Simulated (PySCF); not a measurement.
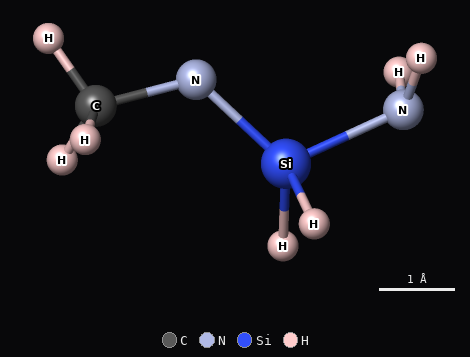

*The structure as given in the input (ball-and-stick view, seen at a tilt).*

Bond lengths as drawn: C–H 1.10 to 1.11 Å, C–N 1.42 Å, H–N 1.01 Å, H–Si 1.51 Å and N–Si 1.65 to 1.77 Å.

CH₇N₂Si (charge −1): property calculation

CH₇N₂Si, charge −1, SMILES C[N-][SiH2]N, computed with HF/6-31G*, RHF (PySCF 2.14.0).

The geometry comes from this level: GFN2-xTB.

Input (calc.py)
```python
import numpy
from pyscf import gto, scf, lo

molecule = gto.M(
    atom='input.xyz',
    spin=0,
    charge=-1,
    basis='6-31g*',
    verbose=3,
    max_memory=1860,
)

mf = scf.RHF(molecule)
mf = mf.density_fit(auxbasis='cc-pvqz-jkfit')
mf.conv_tol = 1e-10
mf.kernel()
if not mf.converged:
    mf = mf.newton().run(mf.mo_coeff, mf.mo_occ)

e_tot = mf.e_tot
print(f'total energy: {e_tot:.8f} hartree')
dip = mf.dip_moment()
pop, q = mf.mulliken_pop()
quad = mf.quad_moment()
occ = mf.mo_coeff[:, mf.mo_occ > 0]
iaos = lo.vec_lowdin(lo.iao.iao(molecule, occ), mf.get_ovlp())
c = iaos.T @ mf.get_ovlp() @ occ
pop_iao, q_iao = scf.hf.mulliken_pop(lo.iao.reference_mol(molecule), (c * mf.mo_occ[mf.mo_occ > 0]) @ c.T, numpy.eye(c.shape[0]), verbose=0)
print('IAO charges', numpy.round(q_iao, 4))
```

File input.xyz
```
11

C      0.095110     1.904030     0.270150
N      0.561730     0.605580    -0.072670
Si    -0.411970    -0.726500     0.006090
N      0.436280    -2.208220    -0.477580
H     -0.769840     2.252730    -0.334460
H     -0.229190     2.004910     1.328470
H      0.903620     2.640740     0.117350
H     -0.992210    -1.180710     1.326870
H     -1.640060    -0.833060    -0.870040
H      0.806840    -2.103630    -1.412840
H      1.239680    -2.355860     0.118670
```

Hardware: 1 thread of Arm Neoverse V1, 24 GiB of memory available, shared host.

Command:
```bash
OMP_NUM_THREADS=1 python calc.py
```

Log
```
converged SCF energy = -439.727756001771
total energy: -439.72775600 hartree

WARN: System has nonzero charge -1; the dipole moment is origin-dependent.
Location of origin: [0. 0. 0.]

Dipole moment(X, Y, Z, Debye):  0.30664,  0.80460,  0.06563
 ** Mulliken pop  **
pop of  0 C 1s            1.99751
pop of  0 C 2s            0.65049
pop of  0 C 3s            0.57125
pop of  0 C 2px           0.65713
pop of  0 C 2py           0.66138
pop of  0 C 2pz           0.65220
pop of  0 C 3px           0.34380
pop of  0 C 3py           0.25948
pop of  0 C 3pz           0.32725
pop of  0 C 3dxy          0.02420
pop of  0 C 3dyz          0.01242
pop of  0 C 3dz^2         0.01680
pop of  0 C 3dxz          0.01123
pop of  0 C 3dx2-y2       0.01118
pop of  1 N 1s            1.99774
pop of  1 N 2s            0.74522
pop of  1 N 3s            0.90769
pop of  1 N 2px           0.82902
pop of  1 N 2py           0.69968
pop of  1 N 2pz           0.85493
pop of  1 N 3px           0.70213
pop of  1 N 3py           0.31901
pop of  1 N 3pz           0.78920
pop of  1 N 3dxy          0.00908
pop of  1 N 3dyz          0.00345
pop of  1 N 3dz^2         0.00329
pop of  1 N 3dxz          0.00305
pop of  1 N 3dx2-y2       0.00431
pop of  2 Si 1s           1.99968
pop of  2 Si 2s           1.99830
pop of  2 Si 3s           0.79998
pop of  2 Si 4s           0.13235
pop of  2 Si 2px          1.99170
pop of  2 Si 2py          1.99234
pop of  2 Si 2pz          1.99162
pop of  2 Si 3px          0.51215
pop of  2 Si 3py          0.53144
pop of  2 Si 3pz          0.53113
pop of  2 Si 4px          0.10883
pop of  2 Si 4py          0.01902
pop of  2 Si 4pz          0.16246
pop of  2 Si 3dxy         0.07748
pop of  2 Si 3dyz         0.05480
pop of  2 Si 3dz^2        0.04461
pop of  2 Si 3dxz         0.07728
pop of  2 Si 3dx2-y2      0.07440
pop of  3 N 1s            1.99773
pop of  3 N 2s            0.76205
pop of  3 N 3s            0.92337
pop of  3 N 2px           0.81201
pop of  3 N 2py           0.91069
pop of  3 N 2pz           0.72024
pop of  3 N 3px           0.62178
pop of  3 N 3py           0.78879
pop of  3 N 3pz           0.48557
pop of  3 N 3dxy          0.00176
pop of  3 N 3dyz          0.00162
pop of  3 N 3dz^2         0.00565
pop of  3 N 3dxz          0.01344
pop of  3 N 3dx2-y2       0.00687
pop of  4 H 1s            0.53847
pop of  4 H 2s            0.41292
pop of  5 H 1s            0.53839
pop of  5 H 2s            0.41260
pop of  6 H 1s            0.54019
pop of  6 H 2s            0.39191
pop of  7 H 1s            0.51145
pop of  7 H 2s            0.77814
pop of  8 H 1s            0.51142
pop of  8 H 2s            0.77769
pop of  9 H 1s            0.50369
pop of  9 H 2s            0.18191
pop of  10 H 1s           0.50387
pop of  10 H 2s           0.18206
 ** Mulliken atomic charges  **
charge of    0C =     -0.19634
charge of    1N =     -0.86781
charge of    2Si =      0.90042
charge of    3N =     -1.05156
charge of    4H =      0.04861
charge of    5H =      0.04901
charge of    6H =      0.06789
charge of    7H =     -0.28959
charge of    8H =     -0.28911
charge of    9H =      0.31440
charge of   10H =      0.31407
Traceless quadrupole moment (Debye*A):

IAO charges [-0.1654 -1.0168  1.1097 -0.8816  0.0308  0.0314  0.0589 -0.2984 -0.2981
  0.2149  0.2146]
```

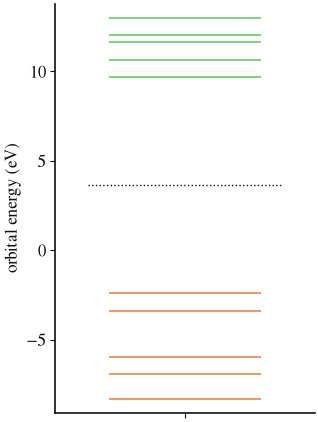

*Orbital energies near the frontier; the dotted line parts filled from empty levels, and levels within 0.02 eV of each other stand side by side.*

Highest filled −2.41 eV, lowest empty 9.70 eV, 12.11 eV apart.

Key numbers

- outcome: converged
- total energy: −439.727756 hartree
- basis functions: 74
- HOMO: −2.41 eV
- LUMO: 9.70 eV
- wall time: 1.8 s
- peak memory: 0.15 GiB
